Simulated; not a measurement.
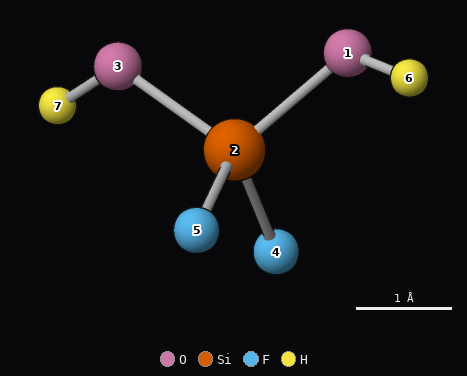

*The input geometry (ball-and-stick view, seen at a tilt; atoms are numbered from 1 in the order of the input).*

Bond lengths as drawn: F–Si 1.58 Å, H–O 0.96 Å and O–Si 1.61 Å.

Geometry relaxation, with input and output: SiH₂O₂F₂

The run: geometry relaxation of SiH₂O₂F₂, SMILES O[Si](O)(F)F. Method and program: HF/STO-3G, RHF.

The geometry comes from this level: PBE0-D4/def2-TZVP. Figures and captions count atoms from 1; the log counts them from 0 in places.

**Log**
```
The last accepted step is kept in runs//last_step.txt (removed where the run ends without a failure and the disk answers)
Functional definition: HF
  name "HF"
  exchange = exact_x
  correlation = 0
458 factors; integrals over basis functions are off by at most 5.2e-6 eV
mean field evaluation 1: about -17156.0157 eV, gradient 3.1e1 eV
mean field evaluation 2: about -17156.0903 eV, gradient 3.1e1 eV
mean field evaluation 4: about -17159.6176 eV, gradient 1.4e0 eV
mean field evaluation 8: about -17159.6270 eV, gradient 2.2e-2 eV
mean field -17159.62704599 eV, -630.6046627271 hartree, gradient 4.0e-5 eV, S^2 0.000000; 0 other end points of the search recorded, 0 dependent functions left out
the calculation of the forces begins
reference -17159.62704599 eV, -630.6046627271 hartree; 25, 25 occupied and 6, 6 virtual orbitals, 458 factors
relax step   1: F+E_penalty+E_count = -17159.62704599 eV  Δ(F+E_penalty+E_count) = +0.000e0 eV  max|allowed force component| = 1.540e0 eV/Å  Δτ_max = 0.0000 Å  (27 SCF iters, accepted)
these checks for a lower state are left out or cut short: starts, cluster_reference, orbital_swaps, neighbouring_geometries, increment
458 factors; integrals over basis functions are off by at most 5.0e-6 eV
mean field evaluation 16: about -17159.6971 eV, gradient 1.5e-5 eV
mean field -17159.69710394 eV, -630.6072373094 hartree, gradient 1.5e-5 eV, S^2 0.000000; 0 other end points of the search recorded, 0 dependent functions left out
[... from here on the field's lines of each further geometry are left out, up to the last ...]
relax step   2: F+E_penalty+E_count = -17159.69710394 eV  Δ(F+E_penalty+E_count) = -7.006e-2 eV  max|allowed force component| = 1.002e0 eV/Å  Δτ_max = 0.0206 Å  (23 SCF iters, accepted)
relax step   3: F+E_penalty+E_count = -17159.75745086 eV  Δ(F+E_penalty+E_count) = -6.035e-2 eV  max|allowed force component| = 4.385e-1 eV/Å  Δτ_max = 0.0550 Å  (23 SCF iters, accepted)
relax step   4: F+E_penalty+E_count = -17159.76620511 eV  Δ(F+E_penalty+E_count) = -8.754e-3 eV  max|allowed force component| = 1.924e-1 eV/Å  Δτ_max = 0.0187 Å  (24 SCF iters, accepted)
relax step   5: F+E_penalty+E_count = -17159.76702632 eV  Δ(F+E_penalty+E_count) = -8.212e-4 eV  max|allowed force component| = 8.862e-2 eV/Å  Δτ_max = 0.0115 Å  (24 SCF iters, accepted)
relax step   6: F+E_penalty+E_count = -17159.76739600 eV  Δ(F+E_penalty+E_count) = -3.697e-4 eV  max|allowed force component| = 9.465e-3 eV/Å  Δτ_max = 0.0040 Å  (25 SCF iters, accepted)
relax step   7: F+E_penalty+E_count = -17159.76741403 eV  Δ(F+E_penalty+E_count) = -1.803e-5 eV  max|allowed force component| = 6.058e-3 eV/Å  Δτ_max = 0.0024 Å  (25 SCF iters, accepted)
relax step   8: F+E_penalty+E_count = -17159.76746895 eV  Δ(F+E_penalty+E_count) = -5.492e-5 eV  max|allowed force component| = 1.990e-3 eV/Å  Δτ_max = 0.0116 Å  (23 SCF iters, accepted)
relax step   9: F+E_penalty+E_count = -17159.76628237 eV  Δ(F+E_penalty+E_count) = +1.187e-3 eV  max|allowed force component| = 2.152e-1 eV/Å  Δτ_max = 0.0498 Å  (29 SCF iters, rejected (line search))
relax step  10: F+E_penalty+E_count = -17159.76745534 eV  Δ(F+E_penalty+E_count) = +1.361e-5 eV  max|allowed force component| = 5.467e-2 eV/Å  Δτ_max = 0.0244 Å  (22 SCF iters, rejected (line search))
relax step  11: F+E_penalty+E_count = -17159.76750438 eV  Δ(F+E_penalty+E_count) = -3.543e-5 eV  max|allowed force component| = 1.187e-2 eV/Å  Δτ_max = 0.0120 Å  (23 SCF iters, accepted)
relax step  12: F+E_penalty+E_count = -17159.76751550 eV  Δ(F+E_penalty+E_count) = -1.111e-5 eV  max|allowed force component| = 1.465e-2 eV/Å  Δτ_max = 0.0071 Å  (24 SCF iters, accepted)
relax step  13: F+E_penalty+E_count = -17159.76752753 eV  Δ(F+E_penalty+E_count) = -1.203e-5 eV  max|allowed force component| = 1.080e-2 eV/Å  Δτ_max = 0.0040 Å  (24 SCF iters, accepted)
relax step  14: F+E_penalty+E_count = -17159.76754471 eV  Δ(F+E_penalty+E_count) = -1.719e-5 eV  max|allowed force component| = 4.931e-3 eV/Å  Δτ_max = 0.0085 Å  (24 SCF iters, accepted)
relax step  15: F+E_penalty+E_count = -17159.76755037 eV  Δ(F+E_penalty+E_count) = -5.660e-6 eV  max|allowed force component| = 6.362e-3 eV/Å  Δτ_max = 0.0086 Å  (24 SCF iters, accepted)
relax step  16: F+E_penalty+E_count = -17159.76755143 eV  Δ(F+E_penalty+E_count) = -1.061e-6 eV  max|allowed force component| = 3.641e-3 eV/Å  Δτ_max = 0.0026 Å  (25 SCF iters, accepted)
relax step  17: F+E_penalty+E_count = -17159.76755184 eV  Δ(F+E_penalty+E_count) = -4.054e-7 eV  max|allowed force component| = 2.191e-3 eV/Å  Δτ_max = 0.0011 Å  (25 SCF iters, accepted)
the calculation of the forces begins
reference -17159.76755206 eV, -630.6098262299 hartree; 25, 25 occupied and 6, 6 virtual orbitals, 458 factors
relax step  18: F+E_penalty+E_count = -17159.76755206 eV  Δ(F+E_penalty+E_count) = -2.176e-7 eV  max|allowed force component| = 1.155e-3 eV/Å  Δτ_max = 0.0010 Å  (25 SCF iters, accepted)
```

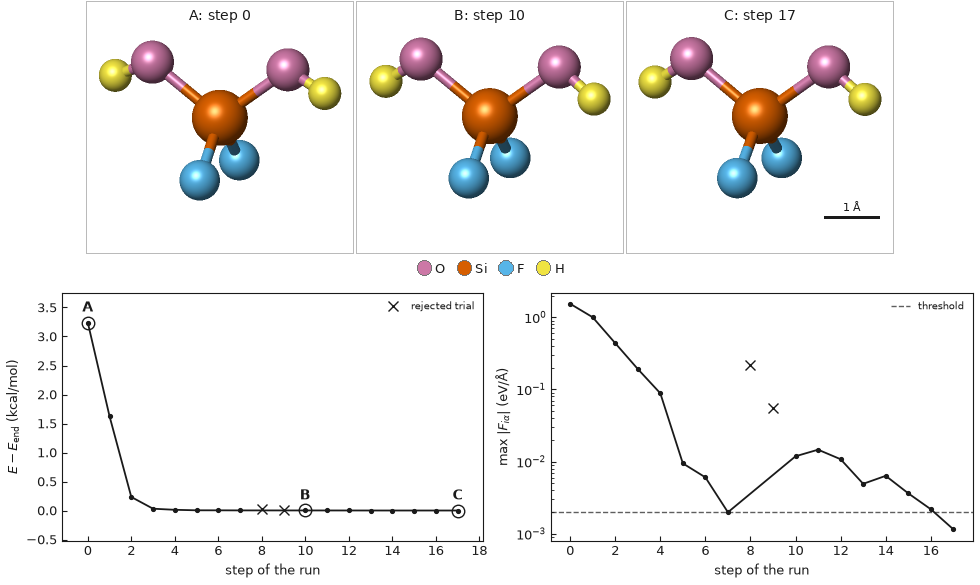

*Frames of the relaxation (ball-and-stick view, seen at a tilt) above the curves, on which the letters mark them (the first geometry is step 0 here and step 1 in the log).*

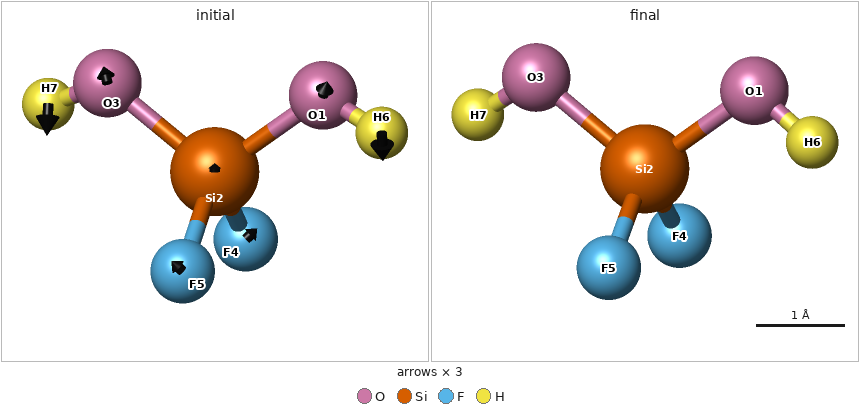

*Before (left) and after (right) the relaxation, at one scale (ball-and-stick view, seen at a tilt). The black arrows give the displacements, magnified 3 times.*

The largest moves after the best rigid fit, 0.12 Å, are those of H6 and H7. By element the largest moves are H 0.12 Å, O 0.07 Å, F 0.06 Å, Si 0.03 Å. Among the contacts that change: O1–Si2 1.609 → 1.645 Å, O1–H6 0.957 → 0.982 Å, Si2–F4 1.583 → 1.592 Å. Among the angles that change: Si2–O3–H7 118.9° → 109.8°. The energy falls by 3.24 kcal/mol in 17 geometry steps. Largest force component: 1.5 eV/Å at the start, 0.0012 eV/Å at the end. The line search rejected the trial steps at points 8, 9 (counted from 0) and went back. (Atoms are counted from 1 in the order of the input.)

```
458 factors; integrals over basis functions are off by at most 5.3e-6 eV
mean field -17159.76755206 eV, -630.6098262299 hartree, gradient 1.6e-5 eV, S^2 0.000000; 1 other end points of the search recorded, 0 dependent functions left out
the calculation of the forces begins
reference -17159.76755206 eV, -630.6098262299 hartree; 25, 25 occupied and 6, 6 virtual orbitals, 458 factors
Total energy: -17159.76755206 eV, -630.6098262299 hartree
Atom 0 at    -1.131179     0.481854     0.949220 Å, force    -0.000142     0.000271    -0.001155 eV/Å
Atom 1 at    -0.007322    -0.016531    -0.144387 Å, force     0.000005    -0.000003     0.000001 eV/Å
Atom 2 at     1.342976    -0.418837     0.705475 Å, force    -0.000097    -0.000408    -0.001150 eV/Å
Atom 3 at    -0.521768    -1.264800    -0.988439 Å, force     0.000236     0.000660     0.000333 eV/Å
Atom 4 at     0.285638     1.137761    -1.201288 Å, force    -0.000146    -0.000621     0.000441 eV/Å
Atom 5 at    -1.847868     0.971582     0.489899 Å, force     0.000536    -0.000417     0.000723 eV/Å
Atom 6 at     1.940722    -0.959030     0.143920 Å, force    -0.000393     0.000518     0.000807 eV/Å
Dipole moment:    -0.032005    -0.013579    -0.274699 e Å
```

**Trajectory as extended XYZ (Å, eV, eV/Å), 18 frames, from step=1 to step=18**
```
7
Properties=species:S:1:pos:R:3:forces:R:3 step=1 energy=-17159.62705
O    -1.1230    0.4438    0.8905    0.3973  -0.7402   1.5403
Si   -0.0111   -0.0181   -0.1773   -0.1299  -0.0560  -1.1064
O     1.3212   -0.3866    0.6467   -0.0464   0.8970   1.5137
F    -0.4835   -1.2627   -1.0336   -0.1581  -0.3362  -0.0969
F     0.2380    1.1318   -1.2361    0.1285   0.3239  -0.1629
H    -1.8293    1.0223    0.6022   -0.6630   0.7123  -0.8138
H     1.9489   -0.9985    0.2620    0.4717  -0.8008  -0.8740
7
Properties=species:S:1:pos:R:3:forces:R:3 step=2 energy=-17159.69710
O    -1.1247    0.4387    0.9043   -0.3808  -0.0410   1.0021
Si   -0.0109   -0.0180   -0.1754   -0.1150  -0.0493  -0.9799
O     1.3260   -0.3802    0.6592    0.6008   0.1345   0.8797
F    -0.4833   -1.2703   -1.0277   -0.0883  -0.1875  -0.0480
F     0.2391    1.1399   -1.2310    0.0732   0.1813  -0.0851
H    -1.8321    1.0273    0.5824    0.1120   0.0436  -0.4056
H     1.9472   -1.0054    0.2426   -0.2018  -0.0816  -0.3632
7
Properties=species:S:1:pos:R:3:forces:R:3 step=3 energy=-17159.75745
O    -1.1413    0.4344    0.9419   -0.3730   0.3294  -0.3006
Si   -0.0102   -0.0177   -0.1692    0.0204   0.0085   0.1722
O     1.3506   -0.3723    0.6914    0.2992  -0.3631  -0.3456
F    -0.4824   -1.2842   -1.0133    0.0339   0.0553   0.0334
F     0.2414    1.1552   -1.2183   -0.0248  -0.0514   0.0455
H    -1.8206    1.0262    0.5287    0.4385  -0.3650   0.1671
H     1.9237   -1.0094    0.1931   -0.3943   0.3863   0.2279
7
Properties=species:S:1:pos:R:3:forces:R:3 step=4 energy=-17159.76620
O    -1.1443    0.4372    0.9400   -0.1924   0.1404  -0.0326
Si   -0.0088   -0.0171   -0.1571   -0.0086  -0.0033  -0.0714
O     1.3531   -0.3754    0.6892    0.1825  -0.1460  -0.0622
F    -0.4797   -1.2820   -1.0027    0.0189   0.0171   0.0142
F     0.2412    1.1540   -1.2071   -0.0150  -0.0155   0.0198
H    -1.8130    1.0196    0.5130    0.1079  -0.0982   0.0592
H     1.9125   -1.0042    0.1790   -0.0932   0.1054   0.0730
7
Properties=species:S:1:pos:R:3:forces:R:3 step=5 energy=-17159.76703
O    -1.1525    0.4430    0.9393   -0.0650   0.0595   0.0050
Si   -0.0078   -0.0167   -0.1487   -0.0107  -0.0042  -0.0886
O     1.3611   -0.3814    0.6872    0.0658  -0.0600  -0.0043
F    -0.4786   -1.2807   -0.9953    0.0061   0.0011   0.0115
F     0.2419    1.1534   -1.1996   -0.0033   0.0000   0.0127
H    -1.8192    1.0196    0.5033    0.0856  -0.0655   0.0255
H     1.9164   -1.0053    0.1682   -0.0785   0.0690   0.0382
7
Properties=species:S:1:pos:R:3:forces:R:3 step=6 energy=-17159.76740
O    -1.1507    0.4427    0.9404    0.0095  -0.0011   0.0014
Si   -0.0081   -0.0168   -0.1508    0.0002  -0.0001  -0.0004
O     1.3595   -0.3809    0.6886   -0.0091   0.0014   0.0034
F    -0.4779   -1.2818   -0.9962    0.0035   0.0016   0.0021
F     0.2410    1.1544   -1.2004   -0.0029  -0.0014   0.0029
H    -1.8155    1.0183    0.5037   -0.0045   0.0025  -0.0043
H     1.9129   -1.0039    0.1693    0.0034  -0.0029  -0.0050
7
Properties=species:S:1:pos:R:3:forces:R:3 step=7 energy=-17159.76741
O    -1.1498    0.4446    0.9407    0.0061  -0.0022   0.0038
Si   -0.0080   -0.0168   -0.1505    0.0008   0.0002   0.0053
O     1.3587   -0.3828    0.6893   -0.0052   0.0026   0.0048
F    -0.4791   -1.2814   -0.9955   -0.0003  -0.0014  -0.0028
F     0.2423    1.1541   -1.2000   -0.0004   0.0011  -0.0029
H    -1.8168    1.0165    0.5026   -0.0041   0.0024  -0.0038
H     1.9139   -1.0022    0.1678    0.0031  -0.0028  -0.0044
7
Properties=species:S:1:pos:R:3:forces:R:3 step=8 energy=-17159.76747
O    -1.1459    0.4521    0.9428    0.0013   0.0015   0.0012
Si   -0.0079   -0.0168   -0.1491    0.0003   0.0000   0.0020
O     1.3555   -0.3900    0.6930   -0.0011  -0.0013   0.0015
F    -0.4877   -1.2782   -0.9940    0.0010   0.0011  -0.0014
F     0.2511    1.1509   -1.2002   -0.0013  -0.0012  -0.0011
H    -1.8235    1.0076    0.4995   -0.0005  -0.0005  -0.0010
H     1.9195   -0.9937    0.1624    0.0002   0.0004  -0.0012
7
Properties=species:S:1:pos:R:3:forces:R:3 step=9 energy=-17159.76628 accepted=F
O    -1.1290    0.4851    0.9516   -0.2152   0.1378  -0.1314
Si   -0.0072   -0.0165   -0.1432   -0.0034  -0.0013  -0.0272
O     1.3414   -0.4218    0.7086    0.1815  -0.1528  -0.1637
F    -0.5243   -1.2643   -0.9872    0.0045   0.0201   0.0104
F     0.2884    1.1373   -1.2007   -0.0017  -0.0189   0.0130
H    -1.8518    0.9689    0.4862    0.1947  -0.1319   0.1353
H     1.9437   -0.9568    0.1391   -0.1603   0.1471   0.1635
7
Properties=species:S:1:pos:R:3:forces:R:3 step=10 energy=-17159.76746 accepted=F
O    -1.1376    0.4683    0.9471   -0.0547   0.0383  -0.0310
Si   -0.0075   -0.0166   -0.1461   -0.0009  -0.0003  -0.0066
O     1.3486   -0.4057    0.7006    0.0468  -0.0420  -0.0390
F    -0.5054   -1.2713   -0.9907    0.0002   0.0048   0.0012
F     0.2691    1.1442   -1.2004    0.0002  -0.0046   0.0016
H    -1.8373    0.9887    0.4930    0.0482  -0.0367   0.0336
H     1.9313   -0.9757    0.1510   -0.0398   0.0406   0.0402
7
Properties=species:S:1:pos:R:3:forces:R:3 step=11 energy=-17159.76750
O    -1.1421    0.4602    0.9451   -0.0071   0.0078  -0.0113
Si   -0.0077   -0.0167   -0.1474    0.0004   0.0002   0.0039
O     1.3524   -0.3978    0.6969    0.0044  -0.0090  -0.0119
F    -0.4962   -1.2748   -0.9923    0.0002   0.0020   0.0007
F     0.2598    1.1476   -1.2002    0.0000  -0.0019   0.0009
H    -1.8302    0.9983    0.4959    0.0094  -0.0085   0.0083
H     1.9252   -0.9849    0.1565   -0.0074   0.0095   0.0094
7
Properties=species:S:1:pos:R:3:forces:R:3 step=12 energy=-17159.76751
O    -1.1396    0.4651    0.9462   -0.0141   0.0100  -0.0128
Si   -0.0076   -0.0166   -0.1466    0.0004   0.0002   0.0045
O     1.3503   -0.4025    0.6989    0.0110  -0.0114  -0.0146
F    -0.5012   -1.2729   -0.9912   -0.0017   0.0016  -0.0011
F     0.2649    1.1458   -1.2000    0.0014  -0.0017  -0.0013
H    -1.8340    0.9927    0.4940    0.0128  -0.0108   0.0119
H     1.9284   -0.9795    0.1531   -0.0098   0.0121   0.0135
7
Properties=species:S:1:pos:R:3:forces:R:3 step=13 energy=-17159.76753
O    -1.1383    0.4677    0.9467   -0.0098   0.0065  -0.0094
Si   -0.0075   -0.0166   -0.1462    0.0002   0.0001   0.0023
O     1.3492   -0.4051    0.7000    0.0075  -0.0076  -0.0108
F    -0.5043   -1.2717   -0.9908   -0.0011   0.0026  -0.0003
F     0.2680    1.1446   -1.2002    0.0010  -0.0026  -0.0003
H    -1.8362    0.9895    0.4933    0.0089  -0.0075   0.0087
H     1.9303   -0.9764    0.1516   -0.0068   0.0084   0.0098
7
Properties=species:S:1:pos:R:3:forces:R:3 step=14 energy=-17159.76754
O    -1.1355    0.4731    0.9477   -0.0048   0.0035  -0.0039
Si   -0.0075   -0.0166   -0.1455   -0.0002  -0.0001  -0.0019
O     1.3467   -0.4103    0.7022    0.0039  -0.0040  -0.0046
F    -0.5113   -1.2689   -0.9900    0.0003   0.0019   0.0011
F     0.2750    1.1418   -1.2008    0.0000  -0.0018   0.0013
H    -1.8409    0.9825    0.4921    0.0049  -0.0039   0.0037
H     1.9345   -0.9696    0.1488   -0.0040   0.0043   0.0044
7
Properties=species:S:1:pos:R:3:forces:R:3 step=15 energy=-17159.76755
O    -1.1326    0.4787    0.9487   -0.0064   0.0043  -0.0032
Si   -0.0074   -0.0166   -0.1448   -0.0002  -0.0001  -0.0018
O     1.3442   -0.4158    0.7044    0.0055  -0.0046  -0.0041
F    -0.5182   -1.2662   -0.9891    0.0004   0.0007   0.0005
F     0.2820    1.1391   -1.2012   -0.0002  -0.0007   0.0007
H    -1.8454    0.9754    0.4907    0.0042  -0.0032   0.0037
H     1.9385   -0.9627    0.1457   -0.0032   0.0036   0.0042
7
Properties=species:S:1:pos:R:3:forces:R:3 step=16 energy=-17159.76755
O    -1.1318    0.4805    0.9490   -0.0032   0.0025  -0.0030
Si   -0.0073   -0.0165   -0.1446   -0.0001   0.0000  -0.0008
O     1.3436   -0.4175    0.7050    0.0025  -0.0029  -0.0035
F    -0.5202   -1.2654   -0.9887    0.0004   0.0007   0.0008
F     0.2840    1.1384   -1.2013   -0.0002  -0.0007   0.0009
H    -1.8468    0.9733    0.4903    0.0036  -0.0026   0.0025
H     1.9398   -0.9607    0.1447   -0.0031   0.0029   0.0031
7
Properties=species:S:1:pos:R:3:forces:R:3 step=17 energy=-17159.76755
O    -1.1315    0.4812    0.9491   -0.0007   0.0008  -0.0022
Si   -0.0073   -0.0165   -0.1444    0.0000   0.0000   0.0001
O     1.3433   -0.4182    0.7053    0.0001  -0.0010  -0.0022
F    -0.5210   -1.2651   -0.9886    0.0003   0.0009   0.0006
F     0.2848    1.1381   -1.2012   -0.0002  -0.0008   0.0007
H    -1.8474    0.9724    0.4900    0.0013  -0.0010   0.0014
H     1.9403   -0.9598    0.1442   -0.0009   0.0011   0.0016
7
Properties=species:S:1:pos:R:3:forces:R:3 step=18 energy=-17159.76755
O    -1.1312    0.4819    0.9492   -0.0001   0.0003  -0.0012
Si   -0.0073   -0.0165   -0.1444    0.0000   0.0000   0.0000
O     1.3430   -0.4188    0.7055   -0.0001  -0.0004  -0.0011
F    -0.5218   -1.2648   -0.9884    0.0002   0.0007   0.0003
F     0.2856    1.1378   -1.2013   -0.0001  -0.0006   0.0004
H    -1.8479    0.9716    0.4899    0.0005  -0.0004   0.0007
H     1.9407   -0.9590    0.1439   -0.0004   0.0005   0.0008
```

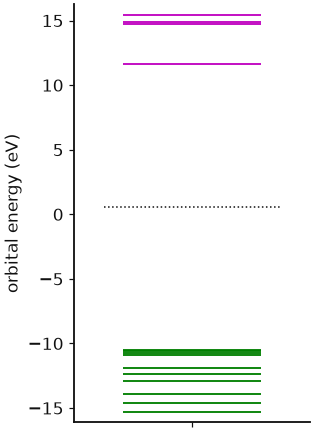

*Orbital energies near the frontier; the dotted line parts filled from empty levels, and levels within 0.02 eV of each other stand side by side.*

Highest filled −10.52 eV, lowest empty 11.66 eV, 22.18 eV apart.

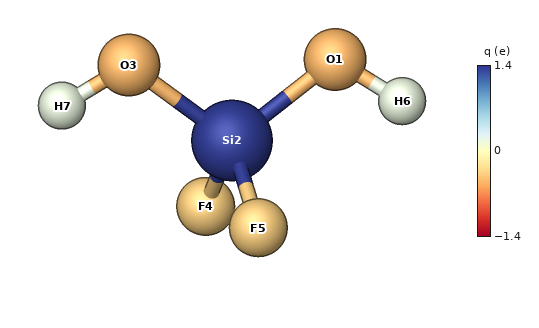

*Mulliken charges, as the colour of each atom (ball-and-stick view, seen on its broad side; atoms are numbered from 1 in the order of the input; Mulliken charges depend strongly on the basis).*

By element: O −0.49, Si +1.35, F −0.36 and H +0.17 e.

This output came from the following input.

**The input**
```yaml
crystal:
  periodic: [false, false, false]
  atoms:
    - {symbol: O, position_ang: [-1.123000, 0.443800, 0.890500]}
    - {symbol: Si, position_ang: [-0.011100, -0.018100, -0.177300]}
    - {symbol: O, position_ang: [1.321200, -0.386600, 0.646700]}
    - {symbol: F, position_ang: [-0.483500, -1.262700, -1.033600]}
    - {symbol: F, position_ang: [0.238000, 1.131800, -1.236100]}
    - {symbol: H, position_ang: [-1.829300, 1.022300, 0.602200]}
    - {symbol: H, position_ang: [1.948900, -0.998500, 0.262000]}
basis:
  gaussian:
    orbitals: STO-3G
hamiltonian:
  xc: hf
relax:
  f_tol: 0.002
output:
  orbitals: {seedname: orbitals}
```

Launched with:
```bash
dft run in.yaml --threads 1 --pin off --max-ram 3480MiB --events-out events.jsonl --progress --plain --runs-dir runs
```

**Results in brief**

```tsv
quantity	value
outcome	converged
total energy	−630.609826 hartree
basis functions	31
largest force	0.001 eV/Å
SCF solution under orbital rotations	stable
HOMO	−10.52 eV
LUMO	11.66 eV
dipole moment	1.33 D
hardware	1 thread of Arm Neoverse V1, 24 GiB of memory available, shared host
wall time	13 s
peak memory	0.1 GiB
```
